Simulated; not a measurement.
# Simulated STM of Rh(111)-(2x2)-Te, hcp site, part 3 of 3

Aim: Tersoff-Hamann images and vacuum spectra of Rh(111)-(2x2)-Te, hcp site.

Plane-wave DFT, PBE, built-in PAW (the session's first sound run).

So far, work function, upper face (eV): step 2 (relaxation) 4.40; step 3 (band densities for the images) 4.39.

### 4. A changed input

Level of this step: plane-wave DFT, PBE, built-in PAW; Tersoff-Hamann images.

A run with a changed input: it repeats the earlier run that gave the images with kpoints.mp_grid.grid from [12, 12, 1] to [4, 4, 1]; its output block differs too.

input.yaml reads:

```yaml
crystal:
  lattice:
    - [5.374011537, 0.0, 0.0]
    - [2.6870057685, 4.6540305113, 0.0]
    - [0.0, 0.0, 25.9790693009]
  atoms:
    - { symbol: Rh, position: [0.0, 0.0, 0.3271864708] }
    - { symbol: Rh, position: [0.0, 0.5, 0.3271864708] }
    - { symbol: Rh, position: [0.5, 0.0, 0.3271864708] }
    - { symbol: Rh, position: [0.5, 0.5, 0.3271864708] }
    - { symbol: Rh, position: [0.1666666667, 0.1666666667, 0.4116364177] }
    - { symbol: Rh, position: [0.1666666667, 0.6666666667, 0.4116364177] }
    - { symbol: Rh, position: [0.6666666667, 0.1666666667, 0.4116364177] }
    - { symbol: Rh, position: [0.6666666667, 0.6666666667, 0.4116364177] }
    - { symbol: Rh, position: [0.3333333333, 0.3333333333, 0.4962928378] }
    - { symbol: Rh, position: [0.3324291488, 0.8337854256, 0.4964849629] }
    - { symbol: Rh, position: [0.8337854256, 0.3324291488, 0.4964849629] }
    - { symbol: Rh, position: [0.8337854256, 0.8337854256, 0.4964849629] }
    - { symbol: Rh, position: [0.0, 0.0, 0.5790561892] }
    - { symbol: Rh, position: [-0.0072667123, 0.5036333562, 0.5826506006] }
    - { symbol: Rh, position: [0.5036333562, -0.0072667123, 0.5826506006] }
    - { symbol: Rh, position: [0.5036333562, 0.5036333562, 0.5826506006] }
    - { symbol: Te, position: [0.3333333333, 0.3333333333, 0.6606396578] }
kpoints:
  mp_grid: { grid: [4, 4, 1] }
hamiltonian:
  xc: pbe
scf:
  occupations: { method: fermi_dirac, width: 0.05 }
  convergence: { dr2_threshold: 1.0e-09 }
  n_extra_bands: 33
efield:
  axis: 3
  dipole_correction: true
  ramp_position: 0.97
  ramp_width: 0.06
output:
  band_densities: [{ e_range: [-0.7, 0] }, { e_range: [0, 0.7] }]
  write_potential: true
  write_density: true
  volumetric_format: npy
```

On the command line:

```sh
dft run input.yaml --threads 4 --pin off --max-ram 12288MiB --backend cpu --events-out ev --progress --plain --runs-dir out
```

Numbers of over 12 decimals in the logs are rounded to 6 here.

Output:

```text
[...]
Crystal: 17 atoms, lattice volume = 649.758 Å³
Basis set: ecut = 420 eV, 12609 PW (Γ)
Bands: 177, of which v1, the nominal top of the filled ones, is band 144 counted from 1 (143 counted from 0)
Symmetry: 6 space group operations
[...]
k-points: 4 of 16 (time reversal used)
[...]
SCF iter   1: F=—  HF=-109422.041668 eV  |F-HF|=—  |Δ(HF+E_count)|=         —  Δρ=1.32e-2  dr2=1.86e1  ethr=1.77e-3  p=0.181 e·Å  D=5.05e-2 V/Å  ΔV_dip=-1.31 eV  dr2_dipole=7.92e0  V_vac-E_F(+/−)=3.75/5.06 eV  ⟨swp⟩=8.2  Hψ=3208  notcnv=0  defer=29
[...]
SCF iter  13: F=-109421.824864 eV  HF=-109421.824864 eV  |F-HF|=4.37e-11  |Δ(HF+E_count)|=  1.46e-10  Δρ=1.10e-7  dr2=1.35e-10  ethr=1.00e-12  p=0.106 e·Å  D=2.95e-2 V/Å  ΔV_dip=-0.77 eV  dr2_dipole=5.06e-12  V_vac-E_F(+/−)=4.41/5.18 eV  ⟨swp⟩=14.5  Hψ=2370  notcnv=0
SCF 1 converged in 13 iterations: F = -109421.824864 eV  dr2 = 1.35e-10
[...]
SCF converged after 13 iterations
Free energy (F): -109421.824864 eV
[...]
Internal energy: -109421.549008 eV  (E = F + TS)
E sigma→0 (E₀):  -109421.686936 eV
Entropy (-TS):   -0.275856 eV (-16.227 meV/atom)
Fermi energy:    5.097476 eV
Dipole field:    D = 0.029455 V/Å  (p = 0.105768 e·Å, saw-weighted, corrected)
Work function:   Φ+ = 4.4114 eV   Φ− = 5.1767 eV
[...]
--- Band table (eV) ---
  k-point 0: bands = [... 140 lower, 5.5175, 5.5175, 5.6934, 5.7018, 5.7018, 5.7690, 5.8350, 5.8350, ... 29 higher]
  k-point 1: bands = [... 140 lower, 5.0055, 5.0528, 5.0941, 5.1420, 5.1642, 5.1764, 5.4068, 5.4800, ... 29 higher]
  k-point 2: bands = [... 140 lower, 4.3390, 4.3605, 4.5272, 4.5504, 4.7891, 4.9498, 4.9736, 5.0440, ... 29 higher]
  k-point 3: bands = [... 140 lower, 4.6499, 4.7092, 4.7870, 4.9666, 5.1120, 5.1402, 5.1646, 5.2420, ... 29 higher]
--- Band densities, each state counted as filled ---
  window                                       electrons  max residual (eV)  cut levels
  e_range: [-0.7, 0]                           16.250000             1.7e-6           0
  e_range: [0, 0.7]                            20.000000             2.2e-4           0
```

The job ended after 14 s (4 threads of Intel Xeon Platinum 8488C (Sapphire Rapids), shared host; peak memory 2 GiB).

| quantity | this run | earlier run | difference |
| --- | --- | --- | --- |
| work function, upper face (eV) | 4.411 | 4.395 | 0.017 |
| work function, lower face (eV) | 5.177 | 5.162 | 0.015 |
| dipole along the normal (e·Å) | 0.1058 | 0.1061 | -2.9e-4 |
| decay constant at -0.7 V (Å⁻¹) | 1.228 | 1.229 | -8.0e-4 |
| corrugation at -0.7 V, setpoint from 3 Å (Å) | 1.171 | 1.104 | 0.067 |
| decay constant at +0.7 V (Å⁻¹) | 1.143 | 1.133 | 0.010 |
| corrugation at +0.7 V, setpoint from 3 Å (Å) | 0.7973 | 0.8894 | -0.092 |

What moves beyond 0.01 in its unit (for the dipole 0.5 % and 5e-5 e·Å, for corrugations under 0.1 Å a tenth of their size): corrugation at +0.7 V, setpoint from 3 Å (-0.0921 Å), corrugation at -0.7 V, setpoint from 3 Å (+0.0675 Å), work function, upper face (+0.0167 eV), work function, lower face (+0.0146 eV) and decay constant at +0.7 V (+0.0104 Å⁻¹).

The change shows in the results, which are not taken further.

### 5. The same run with other settings: scf.lower_state_search = "off"

Another changed input: it repeats the earlier run that gave the images with scf.lower_state_search to off; its output block differs too.

Changes to input.yaml since step 4:

```diff
@@ -24,3 +24,3 @@
 kpoints:
-  mp_grid: { grid: [4, 4, 1] }
+  mp_grid: { grid: [12, 12, 1] }
 hamiltonian:
@@ -31,2 +31,3 @@
   n_extra_bands: 33
+  lower_state_search: "off"
 efield:
```

Output:

```text
[...]
Crystal: 17 atoms, lattice volume = 649.758 Å³
Basis set: ecut = 420 eV, 12609 PW (Γ)
Bands: 177, of which v1, the nominal top of the filled ones, is band 144 counted from 1 (143 counted from 0)
Symmetry: 6 space group operations
[...]
k-points: 19 of 144 (time reversal used)
[...]
SCF iter   1: F=—  HF=-109422.206365 eV  |F-HF|=—  |Δ(HF+E_count)|=         —  Δρ=1.31e-2  dr2=1.98e1  ethr=1.77e-3  p=0.181 e·Å  D=5.05e-2 V/Å  ΔV_dip=-1.31 eV  dr2_dipole=8.50e0  V_vac-E_F(+/−)=3.76/5.08 eV  ⟨swp⟩=8.2  Hψ=15135  notcnv=0  defer=191
[...]
SCF iter  12: F=-109421.996909 eV  HF=-109421.996909 eV  |F-HF|=1.38e-9  |Δ(HF+E_count)|=   1.82e-8  Δρ=2.21e-7  dr2=4.40e-10  ethr=1.00e-12  p=0.106 e·Å  D=2.95e-2 V/Å  ΔV_dip=-0.77 eV  dr2_dipole=5.31e-12  V_vac-E_F(+/−)=4.39/5.16 eV  ⟨swp⟩=15.8  Hψ=12707  notcnv=0
SCF 1 converged in 12 iterations: F = -109421.996909 eV  dr2 = 4.40e-10
[...]
SCF converged after 12 iterations
Free energy (F): -109421.996909 eV
[...]
Internal energy: -109421.786576 eV  (E = F + TS)
E sigma→0 (E₀):  -109421.891742 eV
Entropy (-TS):   -0.210333 eV (-12.373 meV/atom)
Fermi energy:    5.103613 eV
Dipole field:    D = 0.029535 V/Å  (p = 0.106055 e·Å, saw-weighted, corrected)
Work function:   Φ+ = 4.3948 eV   Φ− = 5.1621 eV
[...]
--- Band table (eV; the first three rows and the last of 19) ---
  k-point 0: bands = [... 140 lower, 5.5259, 5.5259, 5.7103, 5.7176, 5.7176, 5.7718, 5.8550, 5.8550, ... 29 higher]
  k-point 1: bands = [... 140 lower, 5.4042, 5.4801, 5.5285, 5.5402, 5.6453, 5.7380, 5.7589, 5.8082, ... 29 higher]
  k-point 2: bands = [... 140 lower, 5.2859, 5.3274, 5.4497, 5.4647, 5.4694, 5.5304, 5.6102, 5.6404, ... 29 higher]
  k-point 18: bands = [... 140 lower, 4.7637, 4.8165, 4.8440, 4.8754, 5.0481, 5.1328, 5.1806, 5.2205, ... 29 higher]
--- Band densities, each state counted as filled ---
  window                                       electrons  max residual (eV)  cut levels
  e_range: [-0.7, 0]                           17.305556             2.4e-6           0
  e_range: [0, 0.7]                            19.305556             4.4e-4           0
```

The job ended after 62 s (4 threads; peak memory 3.7 GiB; 4.1 min of CPU time).

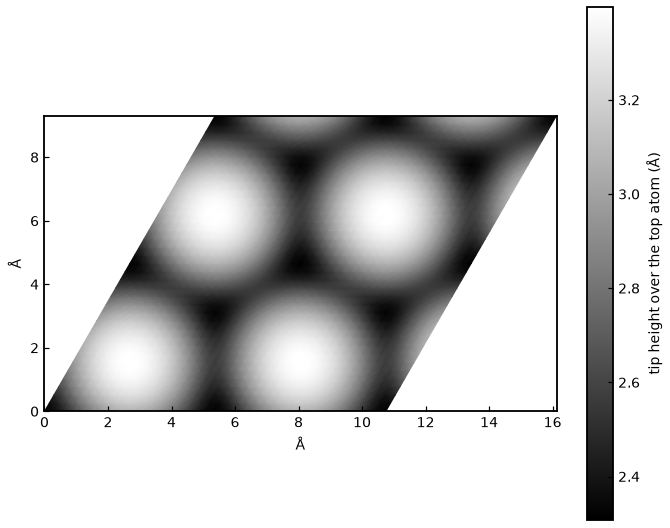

Tip height over the top atom over a1 and a2. Constant current at the density 4.496e-05 e/Å^3, sample bias -0.7 V. The cell is repeated, with its origin at the lower left corner.

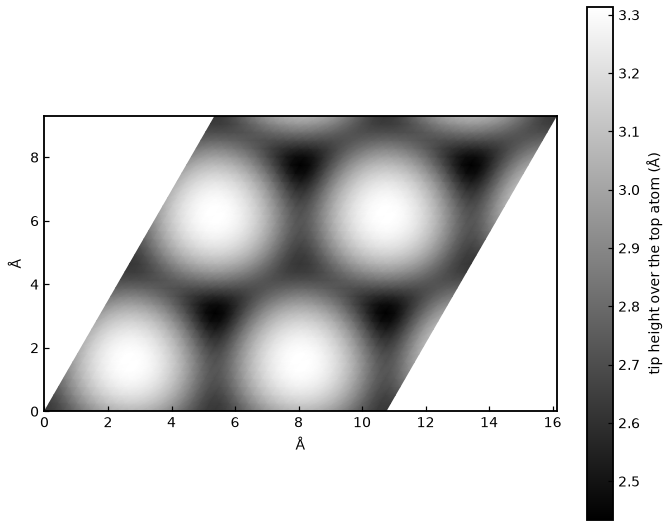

Tip height over the top atom over a1 and a2. Constant current at the density 7.152e-05 e/Å^3, sample bias +0.7 V. The cell is repeated, with its origin at the lower left corner.

| quantity | this run | earlier run | difference |
| --- | --- | --- | --- |
| work function, upper face (eV) | 4.395 | 4.395 | -3.8e-12 |
| work function, lower face (eV) | 5.162 | 5.162 | 6.5e-12 |
| dipole along the normal (e·Å) | 0.1061 | 0.1061 | 1.4e-12 |
| decay constant at -0.7 V (Å⁻¹) | 1.229 | 1.229 | 2.3e-12 |
| corrugation at -0.7 V, setpoint from 3 Å (Å) | 1.104 | 1.104 | 1.4e-12 |
| decay constant at +0.7 V (Å⁻¹) | 1.133 | 1.133 | -1.8e-6 |
| corrugation at +0.7 V, setpoint from 3 Å (Å) | 0.8894 | 0.8894 | 1.0e-6 |

Nothing in the table moves by 0.01 in its unit (for the dipole 0.5 % and 5e-5 e·Å).

### 6. Summary of results

```json
{
 "work function": "4.39 eV",
 "filled states, sample bias -0.2 V, setpoint the mean density at 3 Å": "corrugation 0.93 Å, highest over Te",
 "filled states, sample bias -0.2 V, setpoint the mean density at 5 Å": "corrugation 0.37 Å, highest over Te",
 "filled states, sample bias -0.7 V, setpoint the mean density at 3 Å": "corrugation 1.1 Å, highest over Te",
 "filled states, sample bias -0.7 V, setpoint the mean density at 5 Å": "corrugation 0.48 Å, highest over Te",
 "filled states, sample bias -1.5 V, setpoint the mean density at 3 Å": "corrugation 1.1 Å, highest over Te",
 "filled states, sample bias -1.5 V, setpoint the mean density at 5 Å": "corrugation 0.47 Å, highest over Te",
 "empty states, sample bias +0.2 V, setpoint the mean density at 3 Å": "corrugation 1.4 Å, highest over Te",
 "empty states, sample bias +0.2 V, setpoint the mean density at 5 Å": "corrugation 0.66 Å, highest over Te",
 "empty states, sample bias +0.7 V, setpoint the mean density at 3 Å": "corrugation 0.89 Å, highest over Te",
 "empty states, sample bias +0.7 V, setpoint the mean density at 5 Å": "corrugation 0.31 Å, highest over Te",
 "empty states, sample bias +1.5 V, setpoint the mean density at 3 Å": "corrugation 1.1 Å, highest over Te",
 "empty states, sample bias +1.5 V, setpoint the mean density at 5 Å": "corrugation 0.39 Å, highest over Te"
}
```

In words: The bright spots lie over Te in the filled states and over Te in the empty states, with corrugations from 0.31 to 1.4 Å. Between 3 and 5 Å the density falls as exp(−2κz) with κ from 1.05 to 1.26 Å⁻¹, so the current drops by a factor of 8.2 to 12 per ångström. The Tersoff-Hamann model takes an s-wave tip and leaves out forces between tip and sample. The in-plane cell was held at the value typed in, not relaxed. Spin-orbit coupling is left out, which matters for the bands of elements this heavy.

[Logs are printed without paths, hosts, clocks, repeated set-up lines and the standing remarks that a program may print on its own settings, such as how far it seeks lower states.]

[Hosts, paths, dates, database ids (printed as entryN), source tags and the programs' standing remarks are cut or masked in the printed files.]
